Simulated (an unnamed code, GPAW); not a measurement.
# 1T-HfS2 bilayer, AB in an electric field, part 3 of 3

Wanted: the out-of-plane polarisability of 1T-HfS2 bilayer, AB.

GPAW 26.7.0 and the unnamed code; unnamed-code plane waves; layer without images along its normal, relaxation of atoms and in-plane cell, with D3(BJ) dispersion (the session's first sound run).

So far. Step 8 (Field on): The dipole is now 0.0593 e Å, against -1.8e-4 in the run without a field.

## Step 9: In a field (continued)

Level of this step: GPAW, PAW setups; slab in vacuum (GPAW).

The electrostatic potential energy of an electron (without an applied field's), less the Fermi level, planar mean oscillates, so the rows of the table below give means over windows of 2 Å about each position, cut where the curve ends. Its maxima inside the range that stand out by 2 % of the span (Å: eV): 2.4: 6.75, 7.6: -5.64, 9.3: -6.03, 11.4: 5.10, 13.5: -6.67, 15.2: -6.91. Its minima: 7.0: -13.1, 8.5: -17.2, 9.9: -13.6, 13.0: -14.0, 14.4: -18.2, 15.9: -14.6.

The electrostatic potential energy of an electron (without an applied field's), less the Fermi level, planar mean by z; means over each step:

| z (Å) | electrostatic potential energy of an electron (without an applied field's), less the Fermi level, planar mean (eV) |
| --- | --- |
| 0 | 6.57 |
| 2 | 6.75 |
| 4 | 6.74 |
| 6 | 1.80 |
| 8 | -11.3 |
| 10 | -5.52 |
| 12 | -0.117 |
| 14 | -12.1 |
| 16 | -5.93 |
| 18 | 4.70 |
| 20 | 4.85 |
| 22 | 4.91 |

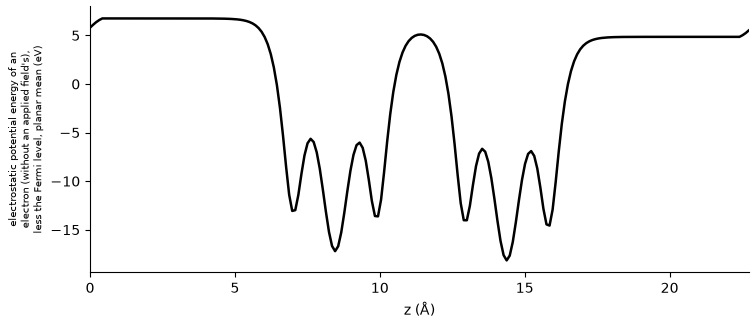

Electrostatic potential energy of an electron (without an applied field's), less the Fermi level, planar mean against z.

The dipole is now 0.119 e Å, against -1.8e-4 in the run without a field.

## Step 10: In a field

File run.py:

```python
import json
import numpy as np
from ase import Atoms
from gpaw import GPAW, PW
from gpaw.external import ConstantElectricField

slab = Atoms(
    ['S', 'Hf', 'S', 'S', 'Hf', 'S'],
    positions=[
        [1.80748, 1.04355, 7.00000],
        [-0.00000, 0.00000, 8.45610],
        [0.00000, 2.08710, 9.90875],
        [-0.00000, -0.00000, 12.92510],
        [0.00000, 2.08710, 14.37775],
        [1.80748, 1.04355, 15.83385]],
    cell=[[3.61496, -0.0, 0.0], [-1.80748, 3.13065, 0.0], [0.0, 0.0, 22.8339]],
    pbc=[True, True, False])

slab.calc = GPAW(mode=PW(400), xc='PBE', kpts={'size': (9, 9, 1), 'gamma': True},
                 occupations={'name': 'fermi-dirac', 'width': 0.05}, nbands='140%',
                 convergence={'density': 1e-05}, maxiter=200,
                 poissonsolver={'dipolelayer': 'xy'},
                 external=ConstantElectricField(0.3, [0, 0, 1]),
                 symmetry={'tolerance': 1e-3}, txt='slab.txt')
result = {}
energy = slab.get_potential_energy()
fermi = slab.calc.get_fermi_level()
v = slab.calc.get_electrostatic_potential().mean((0, 1)) - fermi
n = slab.calc.get_pseudo_density().mean((0, 1))
L = slab.cell[2, 2]
z = np.arange(len(v)) * L / len(v)
low, high = slab.positions[:, 2].min(), slab.positions[:, 2].max()
below, above = np.interp([low - 4.8, high + 4.8], z, v)
slopes = [np.interp(x, z, np.gradient(v, z)) for x in (low - 4.8, high + 4.8)]
eps = np.array([[slab.calc.get_eigenvalues(k, s) for k in range(len(slab.calc.get_ibz_k_points()))]
                for s in range(slab.calc.get_number_of_spins())]) - fermi
top, bottom = eps[eps < 0].max(), eps[eps > 0].min()
dipole = slab.get_dipole_moment()[2]
print(f'energy {energy:.4f} eV, Fermi level {fermi:.4f} eV, dipole {dipole:.5f} e A')
print(f'potential 4.8 A off the faces, from the Fermi level: lower {below:.4f} eV, upper {above:.4f} eV')
print(f'slope of the potential there: lower {slopes[0]:.5f}, upper {slopes[1]:.5f} eV/A')
print(f'nearest levels on the mesh: {top:.4f} and {bottom:.4f} eV')
print('magnetic moment', round(slab.get_magnetic_moment(), 3))
result.update(energy=energy, fermi=fermi, dipole=dipole, below=below, above=above, slopes=slopes, edges=[top, bottom],
              z=z.tolist(), v=v.tolist(), n=n.tolist(), positions=slab.positions.tolist(),
              forces=slab.get_forces(apply_constraint=False).tolist(), moments=slab.get_magnetic_moments().tolist())
json.dump(result, open('result.json', 'w'))
```

On the command line:

```sh
$ OMP_NUM_THREADS=1 OPENBLAS_NUM_THREADS=2 python run.py
```

The program printed:

```text
energy -40.7985 eV, Fermi level 0.2010 eV, dipole 0.17793 e A
potential 4.8 A off the faces, from the Fermi level: lower 7.2190 eV, upper 4.3737 eV
slope of the potential there: lower -0.00010, upper -0.00004 eV/A
nearest levels on the mesh: -0.3988 and 0.4547 eV
magnetic moment 0.0
```

The dipole is now 0.178 e Å, against -1.8e-4 in the run without a field.

## Step 11: The series

The members are put on one axis.

This step: induced dipole against applied field (GPAW 26.7.0).

Dipole along the normal against field:

| field (V/Å) | dipole along the normal (e·Å) |
| --- | --- |
| -0.200 | -0.119 |
| -0.100 | -0.0593 |
| -0.050 | -0.0296 |
| 0.000 | -1.8e-4 |
| 0.050 | 0.0296 |
| 0.100 | 0.0593 |
| 0.200 | 0.119 |
| 0.300 | 0.178 |

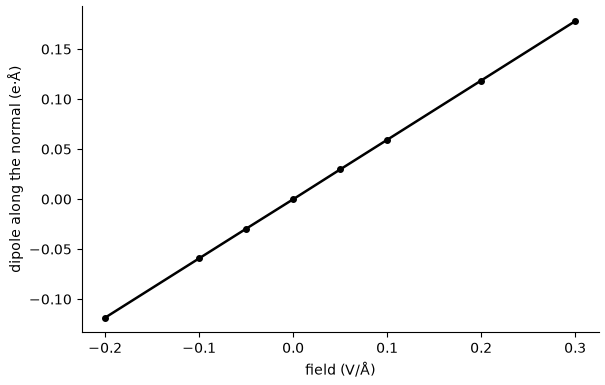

Dipole along the normal, plotted against field.

## Step 12: Summary of results

```json
{
 "work function, both faces (Fermi level placed in the gap by the smearing)": "5.81 eV",
 "ionisation energy from the upper face (highest filled level on the mesh)": "6.33 eV",
 "electron affinity from the upper face (lowest empty Kohn-Sham level on the mesh)": "5.25 eV",
 "dipole along the normal": "-1.8e-4 e Å, near the numerical noise",
 "induced dipole per field": "0.593 e Å per V/Å",
 "out-of-plane polarisability per area, α/(ε0 A)": "9.48 Å"
}
```

What this shows: The field induces 0.593 e Å per V/Å, a polarisable thickness α/(ε0 A) of 9.48 Å beside 8.83 Å between the outermost nuclei. A perfect conductor would give the distance between its two image planes; a dielectric of thickness t gives t(1 - 1/ε). The levels nearest the Fermi level on the mesh lie 1.08 eV apart, so the slab is gapped there: the smearing puts the Fermi level inside the gap, and from either face the ionisation energy is the work function plus 0.52 eV. Both are Kohn-Sham levels on the mesh, and semilocal gaps are too small, so the affinity tends to come out too large and the ionisation energy too small. The induced dipole is linear in the field over this range. The layers' spacing was relaxed with a D3(BJ) dispersion term, which the later single points do not need. With elements this heavy, spin-orbit coupling can move band edges by tenths of an eV. The layer's cell and atoms come from the relaxation; spin-orbit coupling and temperature are left out.

[Logs are printed without paths, hosts, clocks, repeated set-up lines and the standing remarks that a program may print on its own settings, such as how far it seeks lower states.]

[Hosts, paths, dates, database ids (printed as entryN), source tags and the programs' standing remarks are cut or masked in the printed files.]
